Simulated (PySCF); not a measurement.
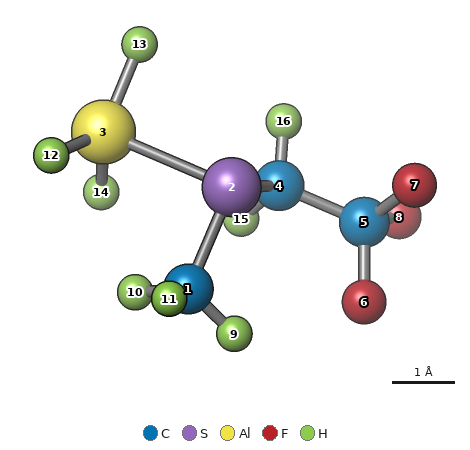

The structure as given in the input (ball-and-stick view, seen at a tilt; atoms are numbered from 1 in the order of the input). Sticks mark near contacts. Bond lengths as drawn: Al–H 1.56 to 1.58 Å, Al–S 2.47 Å, C–C 1.52 Å, C–F 1.33 to 1.34 Å, C–H 1.08 to 1.09 Å and C–S 1.81 to 1.82 Å.

NMR shielding calculation, with input and output: C3H8AlF3S

- system: C3H8AlF3S
- method: GIAO WP04/ANO-RCC-VDZP NMR shielding, non-relativistic, gas phase (PySCF 2.14.0)

The geometry comes from this level: GFN2-xTB. Figures and captions count atoms from 1; the log counts them from 0 in places.

### What the program printed
```
coarse grid: 14728 points
cycle   1  E = -1073.7358867922  dE =  8.611e-01  |g| = 1.218e+00  |ddm| = 5.188e+00
cycle   2  E = -1073.2965640351  dE =  4.393e-01  |g| = 2.070e+00  |ddm| = 2.006e+00
cycle   3  E = -1074.0011402277  dE = -7.046e-01  |g| = 1.214e-01  |ddm| = 1.280e+00
cycle   4  E = -1074.0037755048  dE = -2.635e-03  |g| = 6.725e-02  |ddm| = 1.741e-01
cycle   5  E = -1074.0048732064  dE = -1.098e-03  |g| = 1.516e-02  |ddm| = 7.521e-02
cycle   6  E = -1074.0049353310  dE = -6.212e-05  |g| = 3.310e-03  |ddm| = 1.963e-02
cycle   7  E = -1074.0049382995  dE = -2.968e-06  |g| = 7.275e-04  |ddm| = 4.164e-03
final grid: 135048 points
cycle   8  E = -1074.0115769989  dE = -6.888e-05  |g| = 7.790e-03  |ddm| = 4.684e-02
cycle   9  E = -1074.0115616499  dE =  1.535e-05  |g| = 1.162e-02  |ddm| = 1.435e-02
cycle  10  E = -1074.0115904526  dE = -2.880e-05  |g| = 8.288e-04  |ddm| = 9.193e-03
cycle  11  E = -1074.0115906003  dE = -1.478e-07  |g| = 2.661e-04  |ddm| = 1.012e-03
cycle  12  E = -1074.0115906159  dE = -1.555e-08  |g| = 9.305e-05  |ddm| = 3.096e-04
cycle  13  E = -1074.0115906181  dE = -2.231e-09  |g| = 2.400e-05  |ddm| = 1.110e-04
cycle  14  E = -1074.0115906183  dE = -1.596e-10  |g| = 5.795e-06  |ddm| = 3.171e-05
```

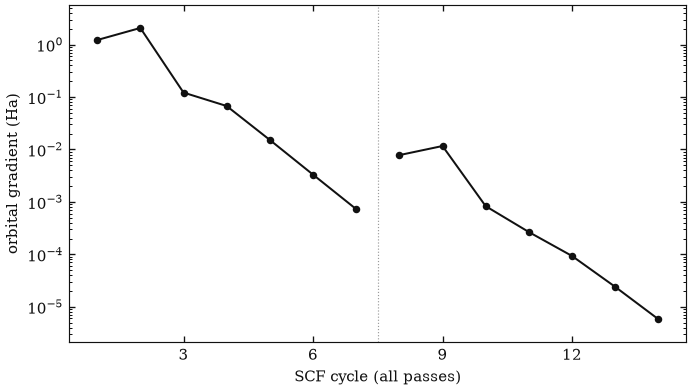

Convergence of the self-consistent field: orbital gradient against the SCF cycle. The dotted line marks the change from a coarse to the final integration grid. The first 7 cycles use a coarse grid, the final grid takes over at cycle 8, and the field converges after 14 cycles in all.

```
converged SCF energy = -1074.0115906183

GIAO shielding tensors (ppm)
atom      isotropic    diamagn.    paramagn.     s11        s22        s33       span
  0 C      153.655     242.447     -88.791    135.781    143.116    182.068     46.287
  1 S      557.874    1071.236    -513.362    412.708    528.371    732.542    319.833
  2 Al     237.641     810.361    -572.719    182.382    258.352    272.189     89.807
  3 C      131.988     249.845    -117.856    110.606    129.209    156.149     45.543
  4 C       42.573     245.329    -202.756     38.863     41.784     47.074      8.211
  5 F      269.153     475.753    -206.601    186.853    264.393    356.212    169.360
  6 F      270.069     470.881    -200.812    185.873    266.718    357.616    171.743
  7 F      260.822     468.170    -207.348    173.895    250.772    357.798    183.903
  8 H       29.308      32.122      -2.815     23.169     29.598     35.155     11.986
  9 H       29.228      32.859      -3.631     24.185     28.817     34.682     10.497
 10 H       29.891      29.893      -0.002     25.559     26.650     37.463     11.903
 11 H       28.974      31.991      -3.017     25.562     27.746     33.614      8.052
 12 H       28.926      32.482      -3.556     25.350     27.780     33.648      8.298
 13 H       29.064      34.215      -5.150     25.826     29.082     32.285      6.459
 14 H       28.521      35.576      -7.055     23.552     29.832     32.180      8.629
 15 H       28.699      33.039      -4.340     23.320     29.326     33.452     10.131
```

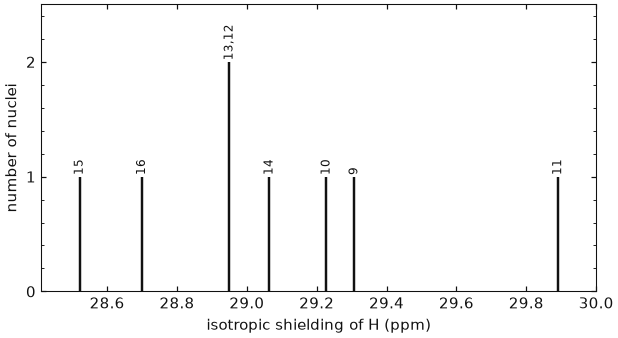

Isotropic shieldings of the hydrogen nuclei in this fixed geometry, labelled by atom number; shielding grows to the right, so chemical shift grows to the left. The least shielded is H15 (28.5 ppm), the most shielded H11 (29.9 ppm).

This output came from the following input.

### The input
```
{"job": {"kind": "nmr", "xc": "WP04", "basis": "ANO-RCC-VDZP", "pop": false}, "charge": 0, "multiplicity": 1}
C      0.510358     1.697023     0.345692
S      0.131644     0.084557     1.074133
Al     2.297419    -0.815389     0.302357
C     -0.725833    -0.755945    -0.294718
C     -2.204619    -0.421410    -0.337677
F     -2.430872     0.877709    -0.584766
F     -2.839337    -0.714352     0.798233
F     -2.820349    -1.102670    -1.315402
H     -0.384232     2.123710    -0.094802
H      1.308506     1.589672    -0.392758
H      0.850031     2.323512     1.165206
H      3.137962     0.186330     1.157674
H      1.978770    -2.278345     0.759383
H      2.067723    -0.464163    -1.220716
H     -0.266185    -0.491427    -1.248946
H     -0.618585    -1.829868    -0.124303
```

The first line tells a small driver script what to run in PySCF; the rest is the geometry in Å.

Command:
```bash
OMP_NUM_THREADS=1 python <driver script> task.json out
```

### Key numbers

- outcome: converged
- total energy: −1074.011591 hartree
- HOMO: −9.13 eV
- LUMO: −2.35 eV
- dipole moment: 1.74 D
- isotropic shielding, C: 42.6 to 153.7 ppm
- isotropic shielding, S: 557.9 ppm
- isotropic shielding, Al: 237.6 ppm
- isotropic shielding, F: 260.8 to 270.1 ppm
- isotropic shielding, H: 28.5 to 29.9 ppm
- hardware: 1 CPU thread, shared host
- wall time: 36 s
- peak memory: 0.82 GiB

### Remarks

Settings chosen away from the usual ones: WP04/ANO-RCC-VDZP.

Hardware used: one thread of Arm Neoverse V2. The machine was shared with other jobs.
